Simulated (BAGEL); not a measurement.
# CHP (methylidynephosphane) at HF/STO-3G (density fitting with qzvpp-jkfit)

Aim: the energy change on altering one bond length of CHP (methylidynephosphane) at HF/STO-3G (density fitting with qzvpp-jkfit), from 2 runs. 

The calculation is run with BAGEL 1.2.2.

2 further runs of the same task are left out: 2 that didn't finish. Runs told in other sessions of the task aren't counted.

### Step 1. The system as given

The species is CHP (3 atoms), meant as a singlet with charge 0. SMILES: `C#P`. Geometry: relaxed at GFN2-xTB.

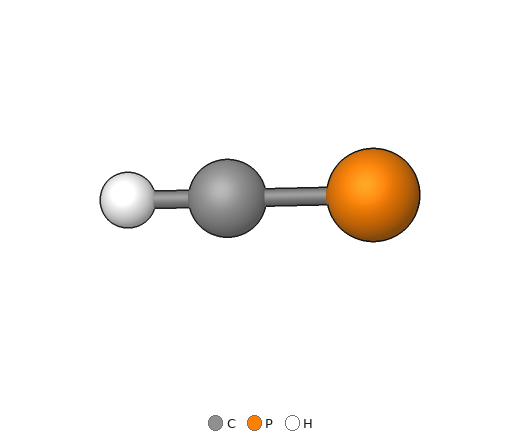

The structure, seen from a chosen angle (carbon grey, phosphorus orange, hydrogen white).

### Step 2. A single-point energy at HF/STO-3G (density fitting with qzvpp-jkfit)

File input.json:

```json
{ "bagel": [

{
  "title": "molecule",
  "basis": "sto-3g",
  "df_basis": "qzvpp-jkfit",
  "angstrom": "true",
  "geometry": [
    { "atom": "C", "xyz": [      -0.137100,       0.059840,      -0.066440 ] },
    { "atom": "P", "xyz": [       1.149220,      -0.512680,       0.574210 ] },
    { "atom": "H", "xyz": [      -1.012120,       0.452840,      -0.507770 ] }
  ]
},

{
  "title": "hf"
},

{
  "title": "print",
  "file": "orbitals.molden",
  "orbitals": "true"
}

]}
```

Command:

```bash
BAGEL_NUM_THREADS=1 BAGEL input.json > input.out
```

Output:

```text
* using 1 threads per process

  ===============================================================
  ===============================================================

  *** Geometry ***

  { "atom" : "C", "xyz" : [     -0.259081,      0.113081,     -0.125553 ] },
  { "atom" : "P", "xyz" : [      2.171711,     -0.968825,      1.085100 ] },
  { "atom" : "H", "xyz" : [     -1.912630,      0.855744,     -0.959546 ] },

  Number of auxiliary basis functions:      221

  Since a DF basis is specified, we compute 2- and 3-index integrals:
    o Being stored without compression. Storage requirement is 0.000 GB

  Number of basis functions:       15
  Number of electrons      :       22

    * METHOD: MOLECULE                             0.02

  *** RHF ***

  === Nuclear Repulsion ===
    36.8451916375

      * DIIS with orbital gradients will be used.

  === RHF iteration (sto-3g) ===
      0       -374.78373577          0.00841163           0.00
      1       -374.78965034          0.00529955           0.00
      2       -374.79107592          0.00275103           0.00
      3       -374.79155779          0.00011386           0.00
      4       -374.79156043          0.00003326           0.00
      5       -374.79156070          0.00000310           0.00
      6       -374.79156070          0.00000012           0.00
      7       -374.79156070          0.00000002           0.00
      8       -374.79156070          0.00000001           0.00
    * SCF iteration converged.

    * Permanent dipole moment:
           (    0.031790,    -0.015276,     0.017591) a.u.

    * METHOD: HF                                   0.03

    * METHOD: PRINT                                0.00

  ===============================================================
```

Wall time 0.2 s (1 thread of AMD EPYC 9B45 (Zen 5), shared host).

### Step 3. The distorted shape, same level

File hf.json:

```json
{ "bagel": [

{
  "title": "molecule",
  "basis": "sto-3g",
  "df_basis": "qzvpp-jkfit",
  "angstrom": "true",
  "geometry": [
    { "atom": "C", "xyz": [      -1.166173,       0.517863,      -0.578968 ] },
    { "atom": "P", "xyz": [       1.149220,      -0.512680,       0.574210 ] },
    { "atom": "H", "xyz": [      -2.041193,       0.910863,      -1.020298 ] }
  ]
},

{
  "title": "hf",
  "charge": 0
},

{
  "title": "print",
  "file": "orbitals.molden",
  "orbitals": "true"
}

]}
```

Command:

```bash
BAGEL_NUM_THREADS=1 BAGEL hf.json > hf.out
```

Output:

```text
* using 1 threads per process

  ===============================================================
  ===============================================================

  *** Geometry ***

  { "atom" : "C", "xyz" : [     -2.203748,      0.978619,     -1.094091 ] },
  { "atom" : "P", "xyz" : [      2.171711,     -0.968825,      1.085100 ] },
  { "atom" : "H", "xyz" : [     -3.857296,      1.721282,     -1.928084 ] },

  Number of auxiliary basis functions:      221

  Since a DF basis is specified, we compute 2- and 3-index integrals:
    o Being stored without compression. Storage requirement is 0.000 GB

  Number of basis functions:       15
  Number of electrons      :       22

    * METHOD: MOLECULE                             0.02

  *** RHF ***

  === Nuclear Repulsion ===
    22.1785506262

      * DIIS with orbital gradients will be used.

  === RHF iteration (sto-3g) ===
      0       -374.10545005          0.05048306           0.00
      1       -372.06023204          0.11184035           0.00
      2       -374.07297619          0.04521280           0.00
      3       -374.17017087          0.03330952           0.00
      4       -374.20617793          0.02939018           0.00
      5       -374.22869757          0.02750547           0.00
      6       -374.17239524          0.03633203           0.00
      7       -374.27210001          0.02116948           0.00
      8       -374.29149711          0.01027586           0.00
      9       -374.29593971          0.00559361           0.00
     10       -374.29778112          0.00136122           0.00
     11       -374.29786454          0.00029230           0.00
     12       -374.29786625          0.00003843           0.00
     13       -374.29786647          0.00001399           0.00
     14       -374.29786661          0.00001286           0.00
     15       -374.29786676          0.00001172           0.00
     16       -374.29786710          0.00000661           0.00
     17       -374.29786717          0.00000514           0.00
     18       -374.29786719          0.00000302           0.00
     19       -374.29786719          0.00000146           0.00
     20       -374.29786719          0.00000071           0.00
     21       -374.29786719          0.00000039           0.00
     22       -374.29786720          0.00000023           0.00
     23       -374.29786719          0.00000017           0.00
     24       -374.29786719          0.00000013           0.00
     25       -374.29786719          0.00000015           0.00
     26       -374.29786719          0.00000007           0.00
     27       -374.29786719          0.00000003           0.00
     28       -374.29786719          0.00000002           0.00
     29       -374.29786719          0.00000002           0.00
     30       -374.29786719          0.00000001           0.00
    * SCF iteration converged.

    * Permanent dipole moment:
           (    0.672711,    -0.303445,     0.341334) a.u.

    * METHOD: HF                                   0.04

    * METHOD: PRINT                                0.00

  ===============================================================
```

Wall time 0.2 s (1 thread of AMD EPYC 9B45 (Zen 5), shared host).

### Step 4. Results

At HF/STO-3G (density fitting with qzvpp-jkfit):

```
                                                         quantity          value
                                        first shape: total energy  -374.79156 Eh
                                       first shape: dipole moment         0.10 D
                                         first shape: HOMO energy       -7.12 eV
                                         first shape: LUMO energy        8.00 eV
                                       first shape: HOMO–LUMO gap       15.12 eV
                                    distorted shape: total energy  -374.29787 Eh
                                   distorted shape: dipole moment         2.07 D
                                     distorted shape: HOMO energy       -1.96 eV
                                     distorted shape: LUMO energy        3.79 eV
                                   distorted shape: HOMO–LUMO gap        5.76 eV
energy change with the C1–P2 bond stretched from 1.547 to 2.784 Å      13.434 eV
```

**Reading.** One bond (distorted shape) is far stretched, which a spin-restricted single reference describes badly; a broken-symmetry solution may lie lower. With the C1–P2 bond stretched from 1.547 to 2.784 Å the energy rises by 13.43 eV (310 kcal/mol). The first shape isn't relaxed at this level, so the change isn't measured from a minimum. A restricted reference can't describe the breaking bond well at this length. The minimal basis adds a large error of its own.
